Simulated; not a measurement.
## Geometry relaxation, with input and output: AlNH₄Cl₂

The run: geometry relaxation of AlNH₄Cl₂. Method and program: RKS PBE0-D4/6-31G*.

The input holds or restrains some coordinates. It belongs to a series of runs on one base structure; here: pulled along the bonds that form and break, towards end B. Figures and captions count atoms from 1; the log counts them from 0 in places.

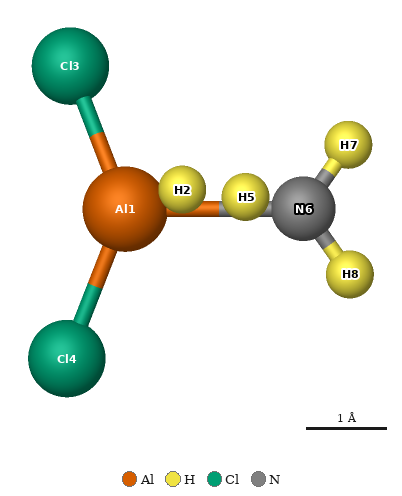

Figure 1. The starting structure (ball-and-stick view, seen on its broad side; atoms are numbered from 1 in the order of the input). Sticks mark near contacts. Bond lengths as drawn: Al–Cl 2.02 Å, Al–N 2.24 Å and H–N 1.01 Å.

**Input file**
```yaml
crystal:
  periodic: [false, false, false]
  atoms:
    - { symbol: Al, position_ang: [-0.8928, -0.2216, 0.6466] }
    - { symbol: H, position_ang: [-0.0638, 1.5691, 0.312] }
    - { symbol: Cl, position_ang: [-2.6102, -0.3016, -0.4126] }
    - { symbol: Cl, position_ang: [-0.4196, -0.8256, 2.5139] }
    - { symbol: H, position_ang: [0.4827, 0.925, -0.1973] }
    - { symbol: "N", position_ang: [0.8862, -0.2532, -0.7084] }
    - { symbol: H, position_ang: [0.8078, -0.3286, -1.7137] }
    - { symbol: H, position_ang: [1.8097, -0.5635, -0.4405] }
basis:
  gaussian: { orbitals: "6-31G*" }
hamiltonian:
  xc: pbe0
  dispersion: d4
relax:
  f_tol: 0.15
  max_steps: 25
  restrain:
    - { distance: [0, 5], at: 1.92, k: 30.0 }
    - { distance: [4, 1], at: 0.62, k: 30.0 }
    - { distance: [0, 1], at: 2.82, k: 30.0 }
    - { distance: [4, 5], at: 2.32, k: 30.0 }
```

Machine: 2 threads of Arm Neoverse V1, 24 GiB of memory available, shared host.

Launch command:
```bash
dft run input.yaml --threads 2 --pin off --max-ram 3072MiB --backend cpu --events-out ev --progress --plain --runs-dir out
```

**Output**
```
The last accepted step is kept in [file] (removed where the run ends without a failure and the disk answers)
Engine: dft, aarch64-unknown-linux-gnu
Functional definition: PBE0
  parameter a = 0.25
  parameter kappa = 0.804
  parameter beta = 0.06672455060314922
  exchange = (1 - a)*pbe_x(kappa = kappa, mu = beta*pi^2/3) + a*exact_x
  correlation = pbe_c(beta = beta)
844 factors; integrals over basis functions are off by at most 6.1e-4 eV
mean field evaluation 1: about -33180.2333 eV, gradient 5.0e1 eV
mean field evaluation 2: about -33168.9078 eV, gradient 8.1e1 eV
mean field evaluation 4: about -33185.3741 eV, gradient 2.6e0 eV
mean field evaluation 8: about -33185.4051 eV, gradient 2.4e-2 eV
mean field -33185.40509479 eV, -1219.5411433581 hartree, gradient 1.1e-5 eV, S^2 0.000000; 0 other end points of the search recorded, 0 dependent functions left out
the calculation of the forces begins
reference -33185.40512345 eV, -1219.5411444113 hartree; 29, 29 occupied and 51, 51 virtual orbitals, 844 factors
relax step   1: F+E_penalty+E_count = -33185.56886160 eV  Δ(F+E_penalty+E_count) = +0.000e0 eV  max|allowed force component| = 3.285e0 eV/Å  E_restraint = 27.79111073 eV  max|allowed force component, restraints' pulls added| = 3.182e1 eV/Å  Δτ_max = 0.0000 Å  (25 SCF iters, accepted)
  distance Al 0 - N 5 = 2.2365 Å
  distance H 4 - H 1 = 0.9864 Å
  distance Al 0 - H 1 = 2.0015 Å
  distance H 4 - N 5 = 1.3462 Å
these checks for a lower state are left out or cut short: starts, cluster_reference, orbital_swaps, neighbouring_geometries, increment
844 factors; integrals over basis functions are off by at most 5.1e-4 eV
mean field evaluation 16: about -33184.3428 eV, gradient 1.3e1 eV
mean field -33185.26721116 eV, -1219.5360762281 hartree, gradient 1.4e-5 eV, S^2 0.000000; 0 other end points of the search recorded, 0 dependent functions left out
[... from here on the field's lines of each further geometry are left out, up to the last ...]
relax step   2: F+E_penalty+E_count = -33185.42256889 eV  Δ(F+E_penalty+E_count) = +1.463e-1 eV  max|allowed force component| = 3.911e0 eV/Å  E_restraint = 12.90531189 eV  max|allowed force component, restraints' pulls added| = 2.254e1 eV/Å  Δτ_max = 0.1947 Å  (33 SCF iters, accepted)
relax step   3: F+E_penalty+E_count = -33185.86589332 eV  Δ(F+E_penalty+E_count) = -4.433e-1 eV  max|allowed force component| = 3.739e0 eV/Å  E_restraint = 3.82469476 eV  max|allowed force component, restraints' pulls added| = 1.002e1 eV/Å  Δτ_max = 0.1946 Å  (33 SCF iters, accepted)
relax step   4: F+E_penalty+E_count = -33186.50356399 eV  Δ(F+E_penalty+E_count) = -6.377e-1 eV  max|allowed force component| = 3.332e0 eV/Å  E_restraint = 0.17527935 eV  max|allowed force component, restraints' pulls added| = 4.200e0 eV/Å  Δτ_max = 0.1948 Å  (28 SCF iters, accepted)
relax step   5: F+E_penalty+E_count = -33186.82966255 eV  Δ(F+E_penalty+E_count) = -3.261e-1 eV  max|allowed force component| = 1.834e0 eV/Å  E_restraint = 0.18423840 eV  max|allowed force component, restraints' pulls added| = 1.415e0 eV/Å  Δτ_max = 0.1618 Å  (27 SCF iters, accepted)
relax step   6: F+E_penalty+E_count = -33186.87727443 eV  Δ(F+E_penalty+E_count) = -4.761e-2 eV  max|allowed force component| = 1.524e0 eV/Å  E_restraint = 0.16669460 eV  max|allowed force component, restraints' pulls added| = 6.946e-1 eV/Å  Δτ_max = 0.1886 Å  (32 SCF iters, accepted)
relax step   7: F+E_penalty+E_count = -33186.85695071 eV  Δ(F+E_penalty+E_count) = +2.032e-2 eV  max|allowed force component| = 2.509e0 eV/Å  E_restraint = 0.15867904 eV  max|allowed force component, restraints' pulls added| = 1.047e0 eV/Å  Δτ_max = 0.1133 Å  (27 SCF iters, rejected (line search))
relax step   8: F+E_penalty+E_count = -33186.88189151 eV  Δ(F+E_penalty+E_count) = -4.617e-3 eV  max|allowed force component| = 1.694e0 eV/Å  E_restraint = 0.15485687 eV  max|allowed force component, restraints' pulls added| = 2.323e-1 eV/Å  Δτ_max = 0.0539 Å  (26 SCF iters, accepted)
the calculation of the forces begins
reference -33186.72386564 eV, -1219.5896072931 hartree; 29, 29 occupied and 51, 51 virtual orbitals, 844 factors
relax step   9: F+E_penalty+E_count = -33186.88069611 eV  Δ(F+E_penalty+E_count) = +1.195e-3 eV  max|allowed force component| = 1.666e0 eV/Å  E_restraint = 0.15209490 eV  max|allowed force component, restraints' pulls added| = 1.427e-2 eV/Å  Δτ_max = 0.0250 Å  (28 SCF iters, accepted)
```

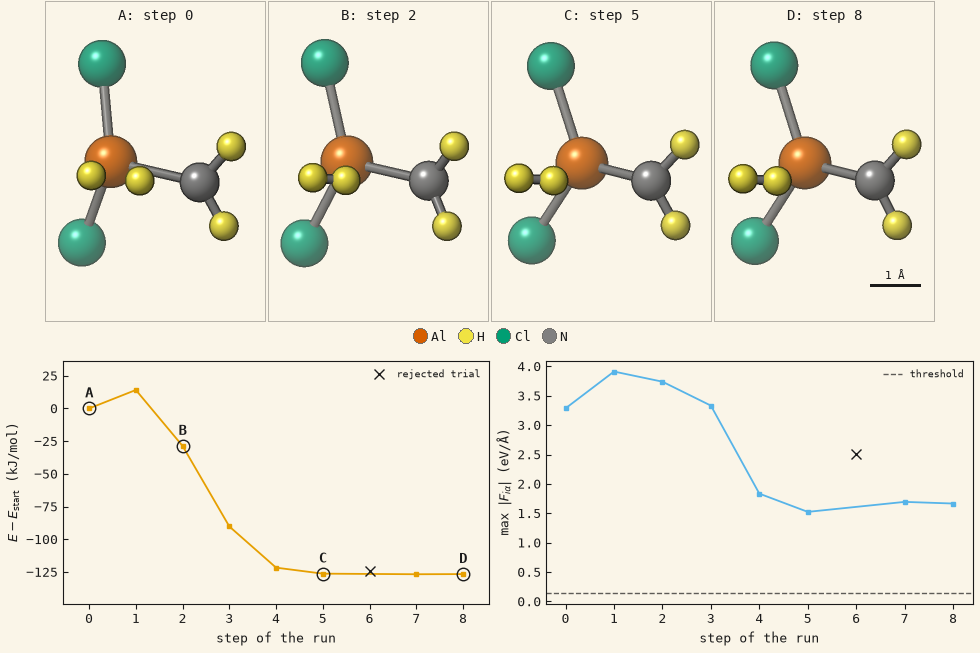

Figure 2. Frames of the restrained relaxation (ball-and-stick view, seen at a tilt) above the curves, on which the letters mark them (the first geometry is step 0 here and step 1 in the log).

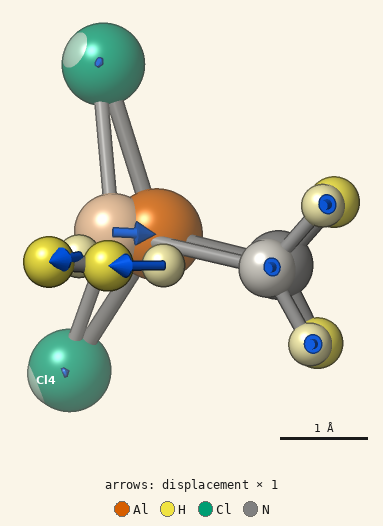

Figure 3. Start (faint) and end (solid) with the displacements as blue arrows, at true length (ball-and-stick view, seen at a tilt). The two geometries are laid on each other by the best rigid fit. The energy falls by 126.6 kJ/mol in 8 geometry steps. The largest force component goes from 3.3 to 1.7 eV/Å. The line search rejected the trial step at point 6 (counted from 0) and went back. H5 moves most after the best rigid fit: 0.77 Å. By element the largest moves are H 0.77 Å, Al 0.52 Å, N 0.26 Å, Cl 0.09 Å. Distances before and after: Al1–N6 2.236 → 1.856 Å, H2–H5 0.986 → 0.698 Å, Al1–Cl3 2.019 → 2.087 Å. New bonds form: H2–H5 (0.99 → 0.70 Å). Among the angles that change: Cl3–Al1–Cl4 132.3° → 120.2°, Cl3–Al1–N6 111.0° → 119.9°, Cl4–Al1–N6 111.7° → 119.9°. (Atoms are counted from 1 in the order of the input.)

```
  distance Al 0 - N 5 = 1.8564 Å
  distance H 4 - H 1 = 0.6976 Å
  distance Al 0 - H 1 = 2.8200 Å
  distance H 4 - N 5 = 2.3289 Å
844 factors; integrals over basis functions are off by at most 8.3e-4 eV
mean field -33186.72383676 eV, -1219.5896062316 hartree, gradient 5.6e-6 eV, S^2 0.000000; 1 other end points of the search recorded, 0 dependent functions left out
the calculation of the forces begins
reference -33186.72386564 eV, -1219.5896072931 hartree; 29, 29 occupied and 51, 51 virtual orbitals, 844 factors
Total energy: -33186.88072500 eV, -1219.5953717680 hartree
Atom 0 at    -0.660426    -0.598753     0.391785 Å, force     1.511185     0.098672    -1.128372 eV/Å
Atom 1 at     0.010201     2.140346     0.382466 Å, force    -1.111812     1.666087     1.169893 eV/Å
Atom 2 at    -2.573780    -0.364522    -0.408859 Å, force     0.001647    -0.002592    -0.000782 eV/Å
Atom 3 at    -0.405214    -0.855573     2.447549 Å, force    -0.000213    -0.001170    -0.001883 eV/Å
Atom 4 at     0.343523     1.638688     0.030569 Å, force     1.054005    -1.414387    -1.080769 eV/Å
Atom 5 at     0.823694    -0.513005    -0.720097 Å, force    -1.464848    -0.347397     1.052447 eV/Å
Atom 6 at     0.731863    -0.618408    -1.721577 Å, force     0.001319     0.002606    -0.009614 eV/Å
Atom 7 at     1.730140    -0.828772    -0.401836 Å, force     0.008718    -0.001819    -0.000921 eV/Å
Dipole moment:     0.389355    -0.117113    -0.314772 e Å
```

**Trajectory as extended XYZ (Å, eV, eV/Å), 9 frames, from step=1 to step=9**
```
8
Properties=species:S:1:pos:R:3:forces:R:3 step=1 energy=-33185.56886
Al   -0.8928   -0.2216    0.6466    3.2852   1.6330  -2.2286
H    -0.0638    1.5691    0.3120   -1.1568  -0.3483   0.8505
Cl   -2.6102   -0.3016   -0.4126   -1.2259  -0.2059  -0.5567
Cl   -0.4196   -0.8256    2.5139    0.1385  -0.5108   1.2459
H     0.4827    0.9250   -0.1973    0.9351  -0.9311  -0.8692
N     0.8862   -0.2532   -0.7084   -1.8553   0.5664   1.4540
H     0.8078   -0.3286   -1.7137   -0.2686  -0.0513  -0.2188
H     1.8097   -0.5635   -0.4405    0.1477  -0.1520   0.3229
8
Properties=species:S:1:pos:R:3:forces:R:3 step=2 energy=-33185.42257
Al   -0.8704   -0.3620    0.6061    3.9110   0.3861  -2.9488
H     0.0247    1.6955    0.2665   -0.7422   0.3097   0.6310
Cl   -2.6227   -0.3055   -0.4186   -0.8902   0.0582  -0.2647
Cl   -0.4181   -0.8327    2.5266    0.0134  -0.1537   0.9527
H     0.4143    1.0891   -0.1177    0.2249  -0.0338  -0.1869
N     0.8517   -0.3815   -0.7049   -1.9197  -0.0319   1.4062
H     0.8071   -0.3334   -1.7185   -0.3627  -0.2440   0.1101
H     1.8133   -0.5694   -0.4396   -0.2345  -0.2906   0.3004
8
Properties=species:S:1:pos:R:3:forces:R:3 step=3 energy=-33185.86589
Al   -0.8210   -0.5012    0.5447    3.7388  -0.2069  -2.9102
H     0.0706    1.8097    0.2514   -1.4712   2.6721   1.5222
Cl   -2.6284   -0.3017   -0.4181   -0.3925   0.0731   0.0110
Cl   -0.4194   -0.8300    2.5332   -0.0991   0.0029   0.4178
H     0.3774    1.2710   -0.0594    1.2143  -1.8382  -1.1872
N     0.8142   -0.5355   -0.7035   -1.6103  -0.3009   1.0913
H     0.8003   -0.3379   -1.7137   -0.5165  -0.2390   0.7337
H     1.8063   -0.5743   -0.4346   -0.8635  -0.1631   0.3215
8
Properties=species:S:1:pos:R:3:forces:R:3 step=4 energy=-33186.50356
Al   -0.7375   -0.6527    0.4550    2.1383   0.1553  -1.6128
H     0.0970    1.9603    0.2570   -1.6509   3.3317   1.7474
Cl   -2.6187   -0.3019   -0.4065    0.1987  -0.1310   0.1772
Cl   -0.4270   -0.8261    2.5218   -0.1185  -0.0532  -0.2505
H     0.3757    1.4276   -0.0318    1.5804  -2.8365  -1.6095
N     0.7727   -0.6887   -0.7004   -0.3385   0.3780   0.2798
H     0.7725   -0.3426   -1.6800   -0.6351  -0.4823   0.9490
H     1.7653   -0.5759   -0.4152   -1.1744  -0.3619   0.3194
8
Properties=species:S:1:pos:R:3:forces:R:3 step=5 energy=-33186.82966
Al   -0.6823   -0.5930    0.4200    1.4625  -0.2225  -1.1475
H     0.1313    2.1113    0.3037   -0.5042   1.8344   0.8908
Cl   -2.5942   -0.3463   -0.3918    0.0871  -0.0059   0.0357
Cl   -0.4366   -0.8571    2.4793   -0.0039   0.0200  -0.0793
H     0.2682    1.4867    0.0118    0.5179  -1.4559  -0.8235
N     0.7823   -0.6722   -0.7036   -0.2266   0.1714   0.0996
H     0.7577   -0.4502   -1.7165   -0.2342  -0.2739   1.0712
H     1.7736   -0.6792   -0.4028   -1.0987  -0.0676  -0.0470
8
Properties=species:S:1:pos:R:3:forces:R:3 step=6 energy=-33186.87727
Al   -0.6567   -0.5973    0.3947    1.5242   0.1256  -1.1681
H    -0.0068    2.1500    0.3898   -0.9629   1.3461   0.9987
Cl   -2.5711   -0.3627   -0.3927   -0.0639   0.0085  -0.0486
Cl   -0.4202   -0.8631    2.4467    0.0364  -0.0125   0.0812
H     0.3438    1.6591    0.0239    0.9012  -1.1140  -0.9086
N     0.8287   -0.4911   -0.7177   -0.7381  -0.7683   0.4719
H     0.7432   -0.6361   -1.7313   -0.0874   0.1456   0.6348
H     1.7391   -0.8588   -0.4134   -0.6095   0.2690  -0.0613
8
Properties=species:S:1:pos:R:3:forces:R:3 step=7 energy=-33186.85695 accepted=F
Al   -0.6851   -0.5662    0.3840    1.6908  -0.1506  -1.1472
H     0.0492    2.1559    0.3584   -1.0503   1.6190   1.0274
Cl   -2.6100   -0.4081   -0.3909   -0.0623   0.0661  -0.0543
Cl   -0.4057   -0.8975    2.4242   -0.0072   0.0638   0.0603
H     0.3913    1.6369    0.0349    0.9824  -1.3560  -0.9348
N     0.8066   -0.5259   -0.7210   -2.5094   0.1042   1.4238
H     0.7480   -0.6401   -1.7065   -0.0911  -0.0617  -0.8156
H     1.7057   -0.7549   -0.3830    1.0470  -0.2848   0.4404
8
Properties=species:S:1:pos:R:3:forces:R:3 step=8 energy=-33186.88189
Al   -0.6642   -0.5978    0.3915    1.5102   0.0698  -1.1228
H     0.0307    2.1363    0.3963   -1.0476   1.6943   1.3035
Cl   -2.5788   -0.3649   -0.4036   -0.0125   0.0015  -0.0115
Cl   -0.4092   -0.8629    2.4462    0.0049   0.0070   0.0017
H     0.3323    1.6423    0.0093    0.9934  -1.4398  -1.2070
N     0.8169   -0.5184   -0.7207   -1.2790  -0.3815   1.0537
H     0.7389   -0.6265   -1.7233   -0.0300   0.0081   0.0129
H     1.7334   -0.8082   -0.3958   -0.1394   0.0406  -0.0305
8
Properties=species:S:1:pos:R:3:forces:R:3 step=9 energy=-33186.88070
Al   -0.6604   -0.5988    0.3918    1.5112   0.0987  -1.1284
H     0.0102    2.1403    0.3825   -1.1118   1.6661   1.1699
Cl   -2.5738   -0.3645   -0.4089    0.0016  -0.0026  -0.0008
Cl   -0.4052   -0.8556    2.4475   -0.0002  -0.0012  -0.0019
H     0.3435    1.6387    0.0306    1.0540  -1.4144  -1.0808
N     0.8237   -0.5130   -0.7201   -1.4648  -0.3474   1.0524
H     0.7319   -0.6184   -1.7216    0.0013   0.0026  -0.0096
H     1.7301   -0.8288   -0.4018    0.0087  -0.0018  -0.0009
```

**Key numbers**

| quantity | value |
| --- | --- |
| outcome | converged under the restraints of the input |
| total energy | −33186.8807 eV |
| mean-field energy | −33186.7239 eV |
| largest force (length of the vector) at the end, held atoms and coordinates included | 2.320 eV/Å |
| wall time | 22 s (CPU time 42 s) |
| peak memory | 0.17 GiB |
